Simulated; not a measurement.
# B on the C site in C: how the atoms around it move

B on the C site in C, a crystal with space group Fd3̄m: neutral, in a supercell of 128 atoms whose total spin moment was set to 1 μB. The atoms were relaxed with PBEsol.

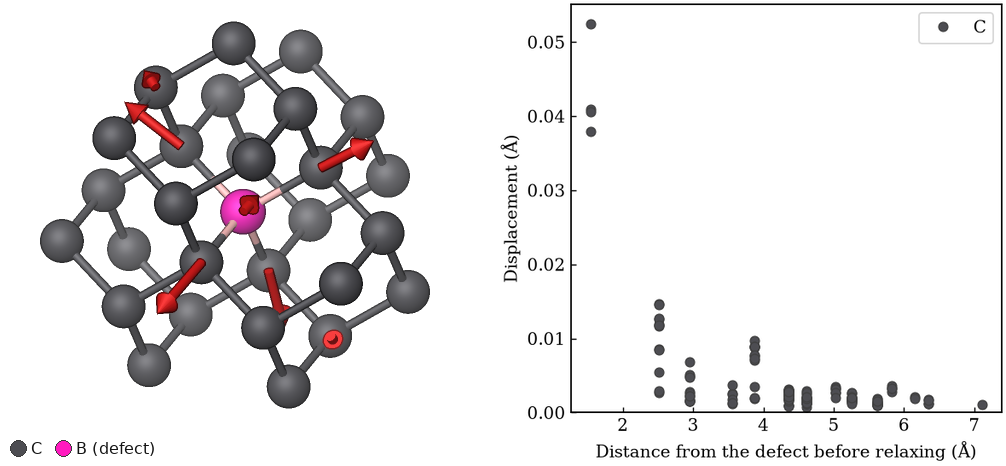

Left: the surroundings of the defect before relaxing, with arrows 29 times as long as the displacements. Right: how far each other atom moves.

The nearest neighbours of the B atom are four C. Their distance from it grows from 1.54 to 1.58 Å on average. The largest displacement of another atom is 0.05 Å; beyond 5.0 Å, half the shortest distance between a defect and its periodic image, no atom moves by more than 0.01 Å.

Measured cost: 4.9 min on 4 threads of Arm Neoverse V1, shared host (relaxation of atoms, PBEsol, spin-polarised, BC127, 128 atoms, k-mesh 1×1×1, cutoff 420 eV).
